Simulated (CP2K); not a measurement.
# GFN1-xTB run of CH4F2Si (SMILES C[SiH](F)F)

What is the energy change on altering one bond length of CH4F2Si at GFN1-xTB? 

The calculation is run with CP2K 2026.2.

3 further runs of the same task are left out: 3 set aside as unsound or not needed.

### Step 1. The system as given

CH4F2Si: 8 atoms, total charge 0, spin state singlet. As SMILES, `C[SiH](F)F`. The shape is that of a PBE0-D4/def2-TZVP optimisation.

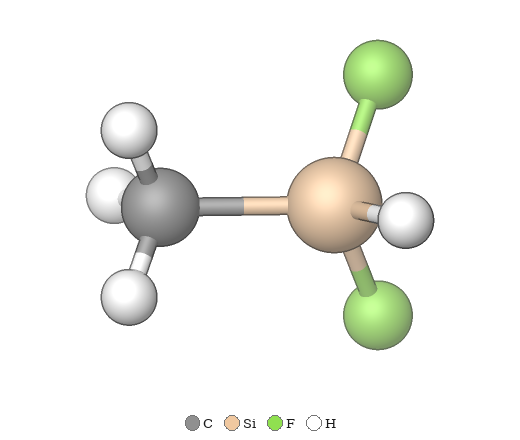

Viewed from a chosen angle; carbon grey, silicon light orange, fluorine green, hydrogen white.

### Step 2. The energy at GFN1-xTB

Input file molecule.inp:

```
&FORCE_EVAL
 METHOD QS
 &DFT
  ! Quickstep
  &QS
   METHOD XTB
   EPS_DEFAULT 1.0E-10
   &XTB
    GFN_TYPE 1
    CHECK_ATOMIC_CHARGES F
   &END XTB
  &END QS
  ! no periodic images
  &POISSON
   PERIODIC NONE
   POISSON_SOLVER ANALYTIC
  &END POISSON
  ! self-consistent field
  &SCF
   SCF_GUESS ATOMIC
   EPS_SCF 1.0E-07
   MAX_SCF 150
   ADDED_MOS 8
   &DIAGONALIZATION
    ALGORITHM STANDARD
   &END DIAGONALIZATION
   &MIXING
    METHOD BROYDEN_MIXING
    ALPHA 0.3
    NBUFFER 8
   &END MIXING
   &SMEAR ON
    METHOD FERMI_DIRAC
    ELECTRONIC_TEMPERATURE [K] 300
   &END SMEAR
  &END SCF
  ! extra output
  &PRINT
   &MOMENTS
    PERIODIC F
    REFERENCE COM
    MAX_MOMENT 1
   &END MOMENTS
   &MO ON
    ENERGIES T
    OCCUPATION_NUMBERS T
    NDIGITS 6
    &EACH
     QS_SCF 0
    &END EACH
    ADD_LAST NUMERIC
   &END MO
   &HIRSHFELD OFF
   &END HIRSHFELD
  &END PRINT
 &END DFT
 ! structure
 &SUBSYS
  &CELL
   ABC 11.4 11.4 10.6
   PERIODIC NONE
  &END CELL
  &COORD
   C      5.093150     6.678150     4.963500
   Si     5.809550     5.021250     5.318800
   F      7.396550     5.118150     5.364900
   F      5.444850     4.012550     4.144200
   H      5.466850     7.065450     4.012800
   H      5.357550     7.387450     5.751500
   H      4.003450     6.620850     4.906800
   H      5.362150     4.410750     6.587200
  &END COORD
 &END SUBSYS
&END FORCE_EVAL

&GLOBAL
 PROJECT molecule
 RUN_TYPE ENERGY
 PRINT_LEVEL MEDIUM
&END GLOBAL
```

Run with:

```console
$ OMP_NUM_THREADS=1 cp2k.psmp -i molecule.inp > molecule.out 2>&1
```

Standard output:

```text
CP2K| version string:                                       CP2K version 2026.2
[...]
 GLOBAL| Method name                                                        CP2K
[...]
 GLOBAL| Run type                                                         ENERGY
[...]
                             - Atoms:                                          8
[...]
                             - Spherical basis functions:                     29
[...]
 Number of electrons:                                                         26
[...]
     1 NoMix/Diag. 0.30E+00    0.0     0.64136011       -16.4709067383 -1.65E+01
[...]
    34 Broy./Diag. 0.30E+00    0.0     0.00000008       -16.5732397629  4.38E-07
  *** SCF run converged in    34 steps ***
[...]
  Fermi energy:                                                -0.18377444432855
[...]
 TB_DIPOLE| Moment [Debye]         -1.33401834       1.32569123       0.93227024
 TB_DIPOLE| Derivative [a.u.]       0.00000000       0.00000000       0.00000000
[...]
 ENERGY| Total FORCE_EVAL ( QS ) energy [hartree]            -16.573239762880931
[...]
```

It took 0.28 s on 1 thread of Arm Neoverse V2, shared host.

### Step 3. The distorted shape

Input file mol.inp:

```
&GLOBAL
  PROJECT_NAME mol
  RUN_TYPE ENERGY
  PRINT_LEVEL MEDIUM
&END GLOBAL

&FORCE_EVAL
  METHOD QUICKSTEP
  &DFT
    CHARGE 0
    MULTIPLICITY 1
    # Quickstep
    &QS
      METHOD XTB
      EPS_DEFAULT 1.0E-10
      &XTB
        GFN_TYPE 1
        CHECK_ATOMIC_CHARGES F
      &END XTB
    &END QS
    # no periodic images
    &POISSON
      PERIODIC NONE
      POISSON_SOLVER ANALYTIC
    &END POISSON
    &SCF
      SCF_GUESS ATOMIC
      EPS_SCF 1.0E-07
      MAX_SCF 150
      ADDED_MOS 8
      &DIAGONALIZATION
        ALGORITHM STANDARD
      &END DIAGONALIZATION
      &MIXING
        METHOD BROYDEN_MIXING
        ALPHA 0.3
        NBUFFER 8
      &END MIXING
      &SMEAR ON
        METHOD FERMI_DIRAC
        ELECTRONIC_TEMPERATURE [K] 300
      &END SMEAR
    &END SCF
    &PRINT
      &MOMENTS
        PERIODIC F
        REFERENCE COM
        MAX_MOMENT 1
      &END MOMENTS
      &MO ON
        ENERGIES T
        OCCUPATION_NUMBERS T
        NDIGITS 6
        &EACH
          QS_SCF 0
        &END EACH
        ADD_LAST NUMERIC
      &END MO
      &HIRSHFELD OFF
      &END HIRSHFELD
    &END PRINT
  &END DFT
  # structure
  &SUBSYS
    &CELL
      ABC [angstrom] 11.6 11.9 10.7
      PERIODIC NONE
    &END CELL
    &COORD
      C      5.085692     7.176680     4.960206
      Si     6.017008     5.022720     5.422094
      F      7.604008     5.119620     5.468194
      F      5.652308     4.014020     4.247494
      H      5.459392     7.563980     4.009506
      H      5.350092     7.885980     5.748206
      H      3.995992     7.119380     4.903506
      H      5.569608     4.412220     6.690494
    &END COORD
  &END SUBSYS
&END FORCE_EVAL
```

Run with:

```console
$ OMP_NUM_THREADS=1 cp2k.psmp -i mol.inp -o mol.out
```

Standard output:

```text
CP2K| version string:                                       CP2K version 2026.2
[...]
 GLOBAL| Method name                                                        CP2K
[...]
 GLOBAL| Run type                                                         ENERGY
[...]
                             - Atoms:                                          8
[...]
                             - Spherical basis functions:                     29
[...]
 Number of electrons:                                                         26
[...]
     1 NoMix/Diag. 0.30E+00    0.0     0.81362703       -16.4151066437 -1.64E+01
[...]
    90 Broy./Diag. 0.30E+00    0.0     0.00000003       -16.5353976295  5.02E-09
  *** SCF run converged in    90 steps ***
[...]
  Fermi energy:                                                -0.25363657836365
[...]
 TB_DIPOLE| Moment [Debye]         -0.94103634       0.32955347       1.20622263
 TB_DIPOLE| Derivative [a.u.]       0.00000000       0.00000000       0.00000000
[...]
 ENERGY| Total FORCE_EVAL ( QS ) energy [hartree]            -16.535397629502313
[...]
```

It took 0.32 s on 1 thread of Arm Neoverse V2, shared host.

### Step 4. Results

Level: GFN1-xTB.

| quantity | value |
| --- | --- |
| first shape: total energy | -16.57324 Eh |
| first shape: dipole moment (from atomic charges alone) | 2.10 D |
| first shape: HOMO energy | -12.14 eV |
| first shape: LUMO energy | -4.10 eV |
| first shape: HOMO–LUMO gap | 8.03 eV |
| first shape: dispersion energy | -4.80 kJ/mol |
| distorted shape: total energy | -16.53540 Eh |
| distorted shape: dipole moment (from atomic charges alone) | 1.56 D |
| distorted shape: HOMO energy | -11.62 eV |
| distorted shape: LUMO energy | -6.01 eV |
| distorted shape: HOMO–LUMO gap | 5.62 eV |
| distorted shape: dispersion energy | -4.83 kJ/mol |
| energy change with the C1–Si2 bond stretched from 1.840 to 2.392 Å | 1.030 eV |

**Reading.** With the C1–Si2 bond stretched from 1.840 to 2.392 Å the energy rises by 1.03 eV (99 kJ/mol). The first shape isn't relaxed at this level, so the change isn't measured from a minimum. The dipole (first shape) comes from point charges on the atoms alone, without atomic dipoles, so it is partial. The dipole (distorted shape) comes from point charges on the atoms alone, without atomic dipoles, so it is partial.
